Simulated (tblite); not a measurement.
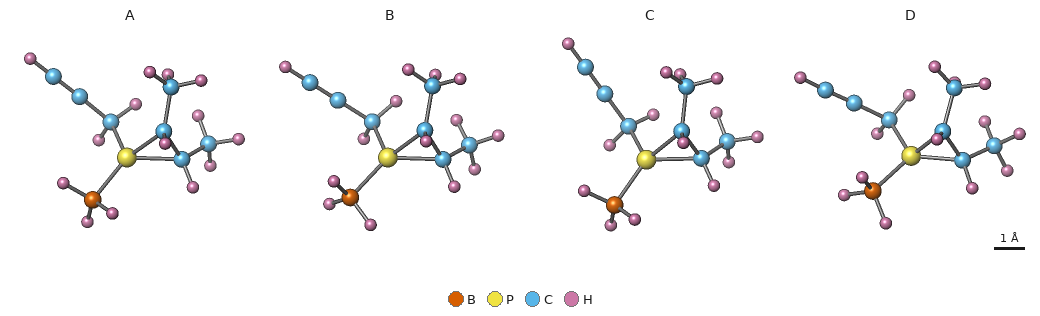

4 geometries from one relaxation of C$_{7}$H$_{14}$BP, in shuffled order. Style: ball-and-stick. Shown face on.

Method: GFN2-xTB geometry optimisation, gas phase in tblite. 

Q: Put them in the order of the run, from the start to the converged end.

A: D, B, A, C. They are steps 0, 49, 115, 191, at +0.822 eV, +0.067 eV, +0.017 eV relative to the last. The atom that moves furthest after the best rigid fit is an H atom (1.52 Å). By element the largest moves are H 1.52 Å, C 1.05 Å, B 0.48 Å, P 0.33 Å. Some distances before and after: C–P 1.752 → 1.842 Å, C–P 1.813 → 1.866 Å, B–P 1.905 → 1.947 Å, C–H 1.130 → 1.090 Å. Among the angles between lasting bonds that change: C–P–C 124.1° → 107.9°, B–P–C 112.9° → 125.3°, P–B–H 112.7° → 103.2°. Among other motions, torsion angles change about B–P by about 50°, C–C by about 20°. Over 191 geometry steps the energy falls by 0.822 eV. The run took 1.4 s on 1 thread of Arm Neoverse V2, on a shared host.
